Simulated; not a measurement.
Mg3Cl: geometry relaxation (part 1 of 2)

The run: geometry relaxation of Mg3Cl (8 atoms in the cell). Method and program: DFT PBE, scalar-relativistic, plane waves, PAW.

The structure was made by swapping elements on the sites of another compound; it need not be a known phase. The run did not end well. It belongs to a series of runs on one base structure; here: Cu3Au (L1_2) type (Pm-3m, No. 221); cell x2, atoms moved at random (sigma 0.1 Å) and cell strained at random (1.5 %), then relaxed without symmetry. Figures and captions count atoms from 1; the log counts them from 0 in places.

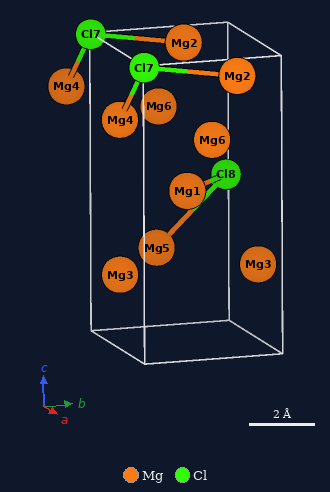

The input geometry (ball-and-stick view of the cell of the calculation, set on other vectors, seen slightly off an axis; atoms are numbered from 1 in the order of the input).

## The input
```yaml
crystal:
  lattice:
    - [-0.0571890938, 4.6205369384, 0.0824009829]
    - [0.0293206293, 0.0824009829, 4.6122362022]
    - [9.4345870185, -0.1143781875, 0.0586412586]
  atoms:
    - { symbol: Mg, position: [0.5083517915, 0.5003401405, 0.5071549126] }
    - { symbol: Mg, position: [0.4891376806, 0.5050873215, 0.0050068161] }
    - { symbol: Mg, position: [1.023296488, 0.5121590904, 0.2418429825] }
    - { symbol: Mg, position: [1.0273393839, 0.5122543269, 0.7611549449] }
    - { symbol: Mg, position: [0.4856848952, 1.0205323094, 0.2591410002] }
    - { symbol: Mg, position: [0.4795988683, -0.0423443729, 0.7404394495] }
    - { symbol: Cl, position: [1.012273759, 0.0131772761, -0.0074722543] }
    - { symbol: Cl, position: [0.9743171335, -0.0212060919, 0.4927321486] }
basis:
  ecutwfc: 420
kpoints:
  mp_grid: { grid: [6, 6, 4] }
hamiltonian:
  xc: pbe
scf:
  occupations: { method: gaussian, width: 0.1 }
output:
  forces: true
  stress: true
  eigenvalues: true
relax:
  adjacent_minimum: "off"
  f_tol: 0.015
  max_steps: 120
  cell: { stress_tol: 0.15 }
```

Hardware: 1 thread of Arm Neoverse V1, 112 GiB of memory available, shared host.

Launch command:
```bash
dft run input.yaml --threads 1 --pin off --max-ram 2560MiB --backend cpu --events-out ev --progress --plain --runs-dir out
```

## What the program printed
```
Engine: dft, aarch64-unknown-linux-gnu
Pseudopotentials: kind: paw
Pseudopotential: Mg, paw, valence charge 10, recommended cutoff 420 eV (normal), Mg.paw
Pseudopotential: Cl, paw, valence charge 7, recommended cutoff 420 eV (normal), Cl.paw
Functional definition: PBE
  parameter kappa = 0.804
  parameter beta = 0.06672455060314922
  exchange = pbe_x(kappa = kappa, mu = beta*pi^2/3)
  correlation = pbe_c(beta = beta)
Crystal: 8 atoms, lattice volume = 200.958 Å³
Basis set: ecut = 420 eV, 3945 PW (Γ), exchange–correlation on 64×64×128 points (8 copies of the dense FFT grid, shifted against one another)
Bands: 45, of which v1, the nominal top of the filled ones, is band 37 counted from 1 (36 counted from 0)
Symmetry: 1 space group operations
Space group: P1 (ITA 1), of the structure as read, at distance tolerance 5.9e-5 Å
k-points: 76 of 144 (time reversal used)
Non-local potential: Mg, projectors of the file, l = 0: 3, l = 1: 2, l = 2: 1
Non-local potential: Cl, projectors of the file, l = 0: 2, l = 1: 2, l = 2: 2
PAW form: soft (Blöchl's): semilocal exchange-correlation on the pseudo side does not see the compensation charge
PAW one-centre angular grid: Mg, 110 points (default); XC on 64 Gauss nodes
PAW one-centre angular grid: Cl, 110 points (default); XC on 64 Gauss nodes
Initial density: superposition of atomic densities (neutral atoms: chi_scale 0, normalization atom), corrected by the library's trained network
Initial wavefunctions: pseudopotential atomic-orbital guess
Functional: x = pbe(κ = 0.804, μ = 0.2195149727645171), c = pbe(β = 0.06672455060314922)
SCF iter   1: F=—  HF=-13702.586445 eV  |F-HF|=—  |Δ(HF+E_count)|=         —  Δρ=1.80e-3  dr2=1.26e-2  ethr=1.77e-3  ⟨swp⟩=10.1  Hψ=17176  notcnv=0
preconditioner: auto → Kerker (q_TF=auto, 2.310 Å⁻¹)  [metal: Δε(μ)=0.005 eV  Ē_g=5.576 eV  σ=0.100 eV  W_gap=0.03  n_scr=40 (ndim 8)  ℏωp=12.3 eV  f_vac=0.000  D(μ)=3.59/eV (n_scr^D=16)]
SCF iter   2: F=—  HF=-13702.584659 eV  |F-HF|=—  |Δ(HF+E_count)|=   1.79e-3  Δρ=9.35e-4  dr2=3.70e-3  ethr=1.70e-5  ⟨swp⟩=2.0  Hψ=4578  notcnv=0
SCF iter   3: F=—  HF=-13702.584217 eV  |F-HF|=—  |Δ(HF+E_count)|=   4.42e-4  Δρ=3.19e-4  dr2=4.07e-4  ethr=5.01e-6  ⟨swp⟩=2.0  Hψ=4054  notcnv=0
SCF iter   4: F=—  HF=-13702.584207 eV  |F-HF|=—  |Δ(HF+E_count)|=   1.04e-5  Δρ=6.19e-5  dr2=1.74e-5  ethr=5.50e-7  ⟨swp⟩=2.0  Hψ=3869  notcnv=0
SCF iter   5: F=—  HF=-13702.584196 eV  |F-HF|=—  |Δ(HF+E_count)|=   1.09e-5  Δρ=1.90e-5  dr2=1.70e-6  ethr=2.35e-8  ⟨swp⟩=2.0  Hψ=4117  notcnv=0
SCF iter   6: F=—  HF=-13702.584196 eV  |F-HF|=—  |Δ(HF+E_count)|=   1.91e-7  Δρ=7.35e-6  dr2=2.12e-7  ethr=2.29e-9  ⟨swp⟩=2.0  Hψ=5280  notcnv=0
SCF iter   7: F=-13702.584196 eV  HF=-13702.584196 eV  |F-HF|=1.09e-8  |Δ(HF+E_count)|=   5.15e-8  Δρ=2.84e-6  dr2=2.47e-8  ethr=1.35e-10  ⟨swp⟩=9.1  Hψ=12988  notcnv=0
SCF 1 converged in 7 iterations: F = -13702.584196 eV  dr2 = 2.47e-8
  greatest PAW one-centre occupation: 1.000 electrons in one spin orbital (limit 2), on the Mg atom at site 5 (counted from 0), in its partial waves of l = 0
relax step   1: F+E_penalty+E_count = -13702.58419588 eV  Δ(F+E_penalty+E_count) = +0.000e0 eV  max|allowed force component| = 3.798e-1 eV/Å  Δτ_max = 0.0000 Å  P = +0.653 GPa  Ω = 200.958 Å³  (7 SCF iters, dr2 threshold 1.00e-7 eV, accepted)
Crystal: 8 atoms, lattice volume = 203.454 Å³
Basis set: ecut = 420 eV, 3993 PW (Γ), exchange–correlation on 64×64×128 points (8 copies of the dense FFT grid, shifted against one another)
Initial density: handed on by an earlier stage of this run
Initial wavefunctions: those handed on with the density
iter 1 solved again at ethr=9.02e-5 eV; its pass at ethr=3.10e-3 eV (dr2=6.68e-2 eV) is discarded
SCF iter   1: F=—  HF=-13702.714197 eV  |F-HF|=—  |Δ(HF+E_count)|=         —  Δρ=4.96e-3  dr2=6.66e-2  ethr=9.02e-5  ⟨swp⟩=1.0  Hψ=17589  notcnv=0
preconditioner: auto → Kerker (q_TF=auto, 2.305 Å⁻¹)  [metal: Δε(μ)=0.033 eV  Ē_g=5.531 eV  σ=0.100 eV  W_gap=0.18  n_scr=40 (ndim 8)  ℏωp=12.2 eV  f_vac=0.000  D(μ)=3.58/eV (n_scr^D=16)]
SCF iter   2: F=—  HF=-13702.701644 eV  |F-HF|=—  |Δ(HF+E_count)|=   1.26e-2  Δρ=2.80e-3  dr2=2.57e-2  ethr=9.00e-5  ⟨swp⟩=1.0  Hψ=3420  notcnv=0
SCF iter   3: F=—  HF=-13702.694762 eV  |F-HF|=—  |Δ(HF+E_count)|=   6.88e-3  Δρ=3.75e-4  dr2=5.49e-4  ethr=3.47e-5  ⟨swp⟩=2.2  Hψ=4752  notcnv=0
SCF iter   4: F=—  HF=-13702.694554 eV  |F-HF|=—  |Δ(HF+E_count)|=   2.08e-4  Δρ=1.11e-4  dr2=5.59e-5  ethr=7.42e-7  ⟨swp⟩=2.8  Hψ=5513  notcnv=0
SCF iter   5: F=—  HF=-13702.694545 eV  |F-HF|=—  |Δ(HF+E_count)|=   9.27e-6  Δρ=3.41e-5  dr2=5.32e-6  ethr=7.55e-8  ⟨swp⟩=2.0  Hψ=4254  notcnv=0
SCF iter   6: F=-13702.694544 eV  HF=-13702.694544 eV  |F-HF|=1.52e-7  |Δ(HF+E_count)|=   4.09e-7  Δρ=1.18e-5  dr2=4.24e-7  ethr=1.08e-9  ⟨swp⟩=8.4  Hψ=15374  notcnv=0
SCF 2 converged in 6 iterations: F = -13702.694544 eV  dr2 = 4.24e-7
[... from here on the iterations of each SCF are left out, up to the last one ...]
relax step   2: F+E_penalty+E_count = -13702.69454415 eV  Δ(F+E_penalty+E_count) = -1.103e-1 eV  max|allowed force component| = 1.511e-1 eV/Å  Δτ_max = 0.0944 Å  P = +0.109 GPa  Ω = 203.454 Å³  energy of the carried Pulay correction = -4.208e-5 eV  (6 SCF iters, dr2 threshold 8.00e-7 eV, accepted)
Crystal: 8 atoms, lattice volume = 204.155 Å³
Basis set: ecut = 420 eV, 3987 PW (Γ), exchange–correlation on 64×64×128 points (8 copies of the dense FFT grid, shifted against one another)
preconditioner: auto → Kerker (q_TF=auto, 2.304 Å⁻¹)  [metal: Δε(μ)=0.014 eV  Ē_g=5.554 eV  σ=0.100 eV  W_gap=0.08  n_scr=42 (ndim 8)  ℏωp=12.2 eV  f_vac=0.000  D(μ)=3.81/eV (n_scr^D=16)]
SCF 3 converged in 7 iterations: F = -13702.854211 eV  dr2 = 3.08e-7
relax step   3: F+E_penalty+E_count = -13702.85421073 eV  Δ(F+E_penalty+E_count) = -1.597e-1 eV  max|allowed force component| = 2.542e-1 eV/Å  Δτ_max = 0.1954 Å  P = -0.055 GPa  Ω = 204.155 Å³  energy of the carried Pulay correction = -5.381e-5 eV  (7 SCF iters, dr2 threshold 8.00e-7 eV, accepted)
Crystal: 8 atoms, lattice volume = 205.678 Å³
Basis set: ecut = 420 eV, 4019 PW (Γ), exchange–correlation on 64×64×128 points (8 copies of the dense FFT grid, shifted against one another)
preconditioner: auto → Kerker (q_TF=auto, 2.301 Å⁻¹)  [metal: Δε(μ)=0.010 eV  Ē_g=5.661 eV  σ=0.100 eV  W_gap=0.06  n_scr=44 (ndim 8)  ℏωp=12.1 eV  f_vac=0.000  D(μ)=2.80/eV (n_scr^D=16)]
SCF 4 converged in 7 iterations: F = -13703.056474 eV  dr2 = 2.94e-7
relax step   4: F+E_penalty+E_count = -13703.05647351 eV  Δ(F+E_penalty+E_count) = -2.023e-1 eV  max|allowed force component| = 2.998e-1 eV/Å  Δτ_max = 0.2000 Å  P = -0.136 GPa  Ω = 205.678 Å³  energy of the carried Pulay correction = -7.916e-5 eV  (7 SCF iters, dr2 threshold 8.00e-7 eV, accepted)
Crystal: 8 atoms, lattice volume = 206.711 Å³
Basis set: ecut = 420 eV, 4041 PW (Γ), exchange–correlation on 64×64×128 points (8 copies of the dense FFT grid, shifted against one another)
preconditioner: auto → Kerker (q_TF=auto, 2.299 Å⁻¹)  [metal: Δε(μ)=0.033 eV  Ē_g=5.799 eV  σ=0.100 eV  W_gap=0.18  n_scr=44 (ndim 8)  ℏωp=12.1 eV  f_vac=0.000  D(μ)=2.34/eV (n_scr^D=8)]
SCF 5 converged in 7 iterations: F = -13703.269420 eV  dr2 = 5.80e-7
relax step   5: F+E_penalty+E_count = -13703.26942042 eV  Δ(F+E_penalty+E_count) = -2.129e-1 eV  max|allowed force component| = 2.972e-1 eV/Å  Δτ_max = 0.1964 Å  P = +0.074 GPa  Ω = 206.711 Å³  energy of the carried Pulay correction = -9.622e-5 eV  (7 SCF iters, dr2 threshold 8.00e-7 eV, accepted)
Crystal: 8 atoms, lattice volume = 208.030 Å³
Basis set: ecut = 420 eV, 4061 PW (Γ), exchange–correlation on 64×64×128 points (8 copies of the dense FFT grid, shifted against one another)
preconditioner: auto → Kerker (q_TF=auto, 2.297 Å⁻¹)  [metal: Δε(μ)=0.021 eV  Ē_g=5.880 eV  σ=0.100 eV  W_gap=0.12  n_scr=46 (ndim 8)  ℏωp=12.1 eV  f_vac=0.000  D(μ)=1.93/eV (n_scr^D=4)]
SCF 6 converged in 7 iterations: F = -13703.484323 eV  dr2 = 6.11e-7
relax step   6: F+E_penalty+E_count = -13703.48432350 eV  Δ(F+E_penalty+E_count) = -2.149e-1 eV  max|allowed force component| = 2.191e-1 eV/Å  Δτ_max = 0.1966 Å  P = +0.122 GPa  Ω = 208.030 Å³  energy of the carried Pulay correction = -1.179e-4 eV  (7 SCF iters, dr2 threshold 8.00e-7 eV, accepted)
Crystal: 8 atoms, lattice volume = 208.637 Å³
Basis set: ecut = 420 eV, 4091 PW (Γ), exchange–correlation on 64×64×128 points (8 copies of the dense FFT grid, shifted against one another)
preconditioner: auto → Kerker (q_TF=auto, 2.295 Å⁻¹)  [metal: Δε(μ)=0.007 eV  Ē_g=5.922 eV  σ=0.100 eV  W_gap=0.04  n_scr=44 (ndim 8)  ℏωp=12.1 eV  f_vac=0.000  D(μ)=1.78/eV (n_scr^D=4)]
SCF 7 converged in 8 iterations: F = -13703.624277 eV  dr2 = 2.04e-7
relax step   7: F+E_penalty+E_count = -13703.62427734 eV  Δ(F+E_penalty+E_count) = -1.400e-1 eV  max|allowed force component| = 2.848e-1 eV/Å  Δτ_max = 0.1956 Å  P = +0.108 GPa  Ω = 208.637 Å³  energy of the carried Pulay correction = -1.278e-4 eV  (8 SCF iters, dr2 threshold 8.00e-7 eV, accepted)
Crystal: 8 atoms, lattice volume = 208.987 Å³
Basis set: ecut = 420 eV, 4101 PW (Γ), exchange–correlation on 64×64×128 points (8 copies of the dense FFT grid, shifted against one another)
preconditioner: auto → Kerker (q_TF=auto, 2.295 Å⁻¹)  [metal: Δε(μ)=0.075 eV  Ē_g=5.968 eV  σ=0.100 eV  W_gap=0.39  n_scr=44 (ndim 8)  ℏωp=12.0 eV  f_vac=0.000  D(μ)=1.47/eV (n_scr^D=2)]
SCF 8 converged in 7 iterations: F = -13703.715993 eV  dr2 = 3.38e-7
relax step   8: F+E_penalty+E_count = -13703.71599293 eV  Δ(F+E_penalty+E_count) = -9.172e-2 eV  max|allowed force component| = 1.770e-1 eV/Å  Δτ_max = 0.1953 Å  P = +0.088 GPa  Ω = 208.987 Å³  energy of the carried Pulay correction = -1.336e-4 eV  (7 SCF iters, dr2 threshold 8.00e-7 eV, accepted)
Crystal: 8 atoms, lattice volume = 208.356 Å³
preconditioner: auto → Kerker (q_TF=auto, 2.296 Å⁻¹)  [metal: Δε(μ)=0.041 eV  Ē_g=5.999 eV  σ=0.100 eV  W_gap=0.23  n_scr=44 (ndim 8)  ℏωp=12.1 eV  f_vac=0.000  D(μ)=1.39/eV (n_scr^D=2)]
SCF 9 converged in 7 iterations: F = -13703.803272 eV  dr2 = 4.26e-7
relax step   9: F+E_penalty+E_count = -13703.80327162 eV  Δ(F+E_penalty+E_count) = -8.728e-2 eV  max|allowed force component| = 1.268e-1 eV/Å  Δτ_max = 0.2000 Å  P = +0.082 GPa  Ω = 208.356 Å³  energy of the carried Pulay correction = -1.232e-4 eV  (7 SCF iters, dr2 threshold 8.00e-7 eV, accepted)
Crystal: 8 atoms, lattice volume = 208.059 Å³
Basis set: ecut = 420 eV, 4109 PW (Γ), exchange–correlation on 64×64×128 points (8 copies of the dense FFT grid, shifted against one another)
preconditioner: auto → Kerker (q_TF=auto, 2.296 Å⁻¹)  [metal: Δε(μ)=0.025 eV  Ē_g=6.038 eV  σ=0.100 eV  W_gap=0.14  n_scr=44 (ndim 8)  ℏωp=12.1 eV  f_vac=0.000  D(μ)=1.49/eV (n_scr^D=2)]
SCF 10 converged in 7 iterations: F = -13703.874843 eV  dr2 = 6.50e-7
relax step  10: F+E_penalty+E_count = -13703.87484302 eV  Δ(F+E_penalty+E_count) = -7.157e-2 eV  max|allowed force component| = 1.064e-1 eV/Å  Δτ_max = 0.1997 Å  P = +0.058 GPa  Ω = 208.059 Å³  energy of the carried Pulay correction = -1.184e-4 eV  (7 SCF iters, dr2 threshold 8.00e-7 eV, accepted)
Crystal: 8 atoms, lattice volume = 207.159 Å³
Basis set: ecut = 420 eV, 4075 PW (Γ), exchange–correlation on 64×64×128 points (8 copies of the dense FFT grid, shifted against one another)
preconditioner: auto → Kerker (q_TF=auto, 2.298 Å⁻¹)  [metal: Δε(μ)=0.022 eV  Ē_g=6.068 eV  σ=0.100 eV  W_gap=0.12  n_scr=44 (ndim 8)  ℏωp=12.1 eV  f_vac=0.000  D(μ)=2.04/eV (n_scr^D=4)]
SCF 11 converged in 8 iterations: F = -13703.938558 eV  dr2 = 1.18e-7
relax step  11: F+E_penalty+E_count = -13703.93855844 eV  Δ(F+E_penalty+E_count) = -6.372e-2 eV  max|allowed force component| = 4.780e-2 eV/Å  Δτ_max = 0.2000 Å  P = +0.002 GPa  Ω = 207.159 Å³  energy of the carried Pulay correction = -1.036e-4 eV  (8 SCF iters, dr2 threshold 7.08e-7 eV, accepted)
Crystal: 8 atoms, lattice volume = 206.380 Å³
Basis set: ecut = 420 eV, 4071 PW (Γ), exchange–correlation on 64×64×128 points (8 copies of the dense FFT grid, shifted against one another)
preconditioner: auto → Kerker (q_TF=auto, 2.300 Å⁻¹)  [metal: Δε(μ)=0.016 eV  Ē_g=6.162 eV  σ=0.100 eV  W_gap=0.09  n_scr=46 (ndim 8)  ℏωp=12.1 eV  f_vac=0.000  D(μ)=2.03/eV (n_scr^D=4)]
SCF 12 converged in 8 iterations: F = -13703.997809 eV  dr2 = 1.46e-7
relax step  12: F+E_penalty+E_count = -13703.99780881 eV  Δ(F+E_penalty+E_count) = -5.925e-2 eV  max|allowed force component| = 6.535e-2 eV/Å  Δτ_max = 0.2000 Å  P = +0.099 GPa  Ω = 206.380 Å³  energy of the carried Pulay correction = -9.077e-5 eV  (8 SCF iters, dr2 threshold 3.13e-7 eV, accepted)
Crystal: 8 atoms, lattice volume = 206.762 Å³
Basis set: ecut = 420 eV, 4063 PW (Γ), exchange–correlation on 64×64×128 points (8 copies of the dense FFT grid, shifted against one another)
preconditioner: auto → Kerker (q_TF=auto, 2.299 Å⁻¹)  [metal: Δε(μ)=0.026 eV  Ē_g=6.277 eV  σ=0.100 eV  W_gap=0.15  n_scr=44 (ndim 8)  ℏωp=12.1 eV  f_vac=0.000  D(μ)=1.99/eV (n_scr^D=4)]
SCF 13 converged in 8 iterations: F = -13703.969302 eV  dr2 = 2.15e-7
relax step  13: F+E_penalty+E_count = -13703.96930249 eV  Δ(F+E_penalty+E_count) = +2.851e-2 eV  max|allowed force component| = 5.144e-1 eV/Å  Δτ_max = 0.1978 Å  P = +0.478 GPa  Ω = 206.762 Å³  energy of the carried Pulay correction = -9.706e-5 eV  (8 SCF iters, dr2 threshold 2.67e-7 eV, rejected (line search))
Crystal: 8 atoms, lattice volume = 207.352 Å³
Basis set: ecut = 420 eV, 4105 PW (Γ), exchange–correlation on 64×64×128 points (8 copies of the dense FFT grid, shifted against one another)
preconditioner: auto → Kerker (q_TF=auto, 2.298 Å⁻¹)  [metal: Δε(μ)=0.013 eV  Ē_g=6.225 eV  σ=0.100 eV  W_gap=0.08  n_scr=46 (ndim 8)  ℏωp=12.1 eV  f_vac=0.000  D(μ)=2.27/eV (n_scr^D=4)]
SCF 14 converged in 11 iterations: F = -13704.021909 eV  dr2 = 2.41e-10
relax step  14: F+E_penalty+E_count = -13704.02190924 eV  Δ(F+E_penalty+E_count) = -2.410e-2 eV  max|allowed force component| = 3.659e-2 eV/Å  Δτ_max = 0.0989 Å  P = -0.047 GPa  Ω = 207.352 Å³  energy of the carried Pulay correction = -1.068e-4 eV  (11 SCF iters, accepted)
Crystal: 8 atoms, lattice volume = 206.833 Å³
Basis set: ecut = 420 eV, 4069 PW (Γ), exchange–correlation on 64×64×128 points (8 copies of the dense FFT grid, shifted against one another)
iter 1 solved again at ethr=4.79e-5 eV; its pass at ethr=3.10e-3 eV (dr2=3.55e-2 eV) is discarded
SCF iter   1: F=—  HF=-13704.045791 eV  |F-HF|=—  |Δ(HF+E_count)|=         —  Δρ=5.24e-3  dr2=3.52e-2  ethr=4.79e-5  ⟨swp⟩=1.0  Hψ=17147  notcnv=0
preconditioner: auto → Kerker (q_TF=auto, 2.299 Å⁻¹)  [metal: Δε(μ)=0.031 eV  Ē_g=6.242 eV  σ=0.100 eV  W_gap=0.17  n_scr=46 (ndim 8)  ℏωp=12.1 eV  f_vac=0.000  D(μ)=2.35/eV (n_scr^D=6)]
SCF iter   2: F=—  HF=-13704.042105 eV  |F-HF|=—  |Δ(HF+E_count)|=   3.69e-3  Δρ=2.91e-3  dr2=1.27e-2  ethr=4.76e-5  ⟨swp⟩=1.0  Hψ=3421  notcnv=0
SCF iter   3: F=—  HF=-13704.041133 eV  |F-HF|=—  |Δ(HF+E_count)|=   9.72e-4  Δρ=3.27e-4  dr2=5.45e-4  ethr=1.72e-5  ⟨swp⟩=2.0  Hψ=5784  notcnv=0
SCF iter   4: F=—  HF=-13704.041094 eV  |F-HF|=—  |Δ(HF+E_count)|=   3.88e-5  Δρ=1.12e-4  dr2=6.38e-5  ethr=7.36e-7  ⟨swp⟩=2.0  Hψ=3932  notcnv=0
SCF iter   5: F=—  HF=-13704.041170 eV  |F-HF|=—  |Δ(HF+E_count)|=   7.53e-5  Δρ=4.29e-5  dr2=6.16e-6  ethr=8.63e-8  ⟨swp⟩=2.0  Hψ=5935  notcnv=0
SCF iter   6: F=—  HF=-13704.041169 eV  |F-HF|=—  |Δ(HF+E_count)|=   2.30e-7  Δρ=1.32e-5  dr2=7.55e-7  ethr=8.32e-9  ⟨swp⟩=2.0  Hψ=5935  notcnv=0
SCF iter   7: F=—  HF=-13704.041169 eV  |F-HF|=—  |Δ(HF+E_count)|=   1.71e-7  Δρ=5.19e-6  dr2=1.21e-7  ethr=1.02e-9  ⟨swp⟩=2.0  Hψ=4220  notcnv=0
SCF iter   8: F=-13704.041170 eV  HF=-13704.041170 eV  |F-HF|=8.99e-10  |Δ(HF+E_count)|=   1.80e-8  Δρ=1.60e-6  dr2=9.35e-9  ethr=1.18e-10  ⟨swp⟩=6.2  Hψ=12883  notcnv=0
SCF 15 converged in 8 iterations: F = -13704.041170 eV  dr2 = 9.35e-9
relax step  15: F+E_penalty+E_count = -13704.04116950 eV  Δ(F+E_penalty+E_count) = -1.926e-2 eV  max|allowed force component| = 4.365e-2 eV/Å  Δτ_max = 0.1000 Å  P = -0.034 GPa  Ω = 206.833 Å³  energy of the carried Pulay correction = -9.823e-5 eV  (8 SCF iters, dr2 threshold 8.74e-8 eV, accepted)
Crystal: 8 atoms, lattice volume = 205.476 Å³
Basis set: ecut = 420 eV, 4013 PW (Γ), exchange–correlation on 64×64×128 points (8 copies of the dense FFT grid, shifted against one another)
iter 1 solved again at ethr=7.24e-5 eV; its pass at ethr=3.10e-3 eV (dr2=5.36e-2 eV) is discarded
SCF iter   1: F=—  HF=-13704.072600 eV  |F-HF|=—  |Δ(HF+E_count)|=         —  Δρ=6.39e-3  dr2=5.39e-2  ethr=7.24e-5  ⟨swp⟩=1.0  Hψ=19308  notcnv=0
preconditioner: auto → Kerker (q_TF=auto, 2.301 Å⁻¹)  [metal: Δε(μ)=0.055 eV  Ē_g=6.277 eV  σ=0.100 eV  W_gap=0.30  n_scr=46 (ndim 8)  ℏωp=12.2 eV  f_vac=0.000  D(μ)=2.00/eV (n_scr^D=4)]
SCF iter   2: F=—  HF=-13704.066900 eV  |F-HF|=—  |Δ(HF+E_count)|=   5.70e-3  Δρ=3.56e-3  dr2=1.99e-2  ethr=7.24e-5  ⟨swp⟩=1.0  Hψ=3422  notcnv=0
SCF iter   3: F=—  HF=-13704.065329 eV  |F-HF|=—  |Δ(HF+E_count)|=   1.57e-3  Δρ=4.29e-4  dr2=8.97e-4  ethr=2.69e-5  ⟨swp⟩=2.0  Hψ=5709  notcnv=0
SCF iter   4: F=—  HF=-13704.065243 eV  |F-HF|=—  |Δ(HF+E_count)|=   8.60e-5  Δρ=1.59e-4  dr2=1.23e-4  ethr=1.21e-6  ⟨swp⟩=2.4  Hψ=4885  notcnv=0
SCF iter   5: F=—  HF=-13704.065086 eV  |F-HF|=—  |Δ(HF+E_count)|=   1.57e-4  Δρ=6.02e-5  dr2=1.56e-5  ethr=1.66e-7  ⟨swp⟩=2.0  Hψ=6180  notcnv=0
SCF iter   6: F=—  HF=-13704.065086 eV  |F-HF|=—  |Δ(HF+E_count)|=   2.58e-7  Δρ=1.86e-5  dr2=1.55e-6  ethr=2.10e-8  ⟨swp⟩=2.0  Hψ=4163  notcnv=0
```

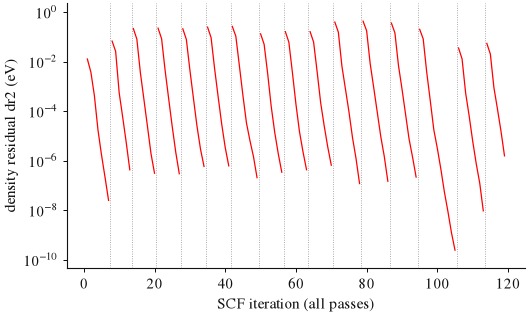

Convergence of the self-consistent field: density residual dr2 against the SCF iteration. Dotted lines part the SCF passes that the log prints in full.

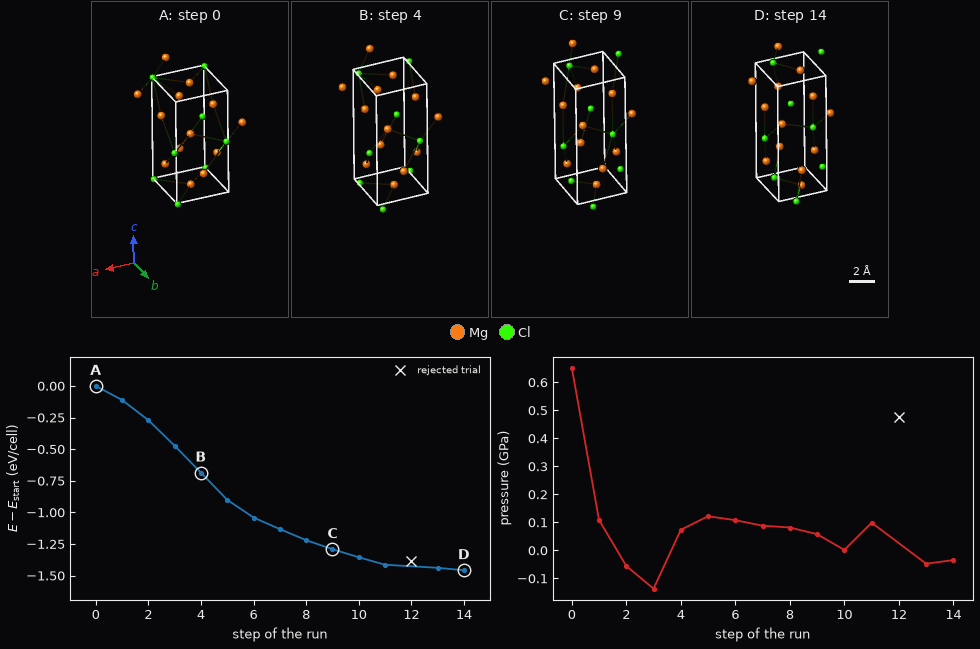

Frames of the relaxation (ball-and-stick view of the cell of the calculation, set on other vectors, seen at an oblique angle) above the curves, on which the letters mark them (the first geometry is step 0 here and step 1 in the log).

Time and hardware: the PBE cell relaxation behind this (8 atoms in its input) was stopped at its time limit after 18 min of wall time on one thread of Arm Neoverse V1. The machine was shared with other jobs. The program was a development build.
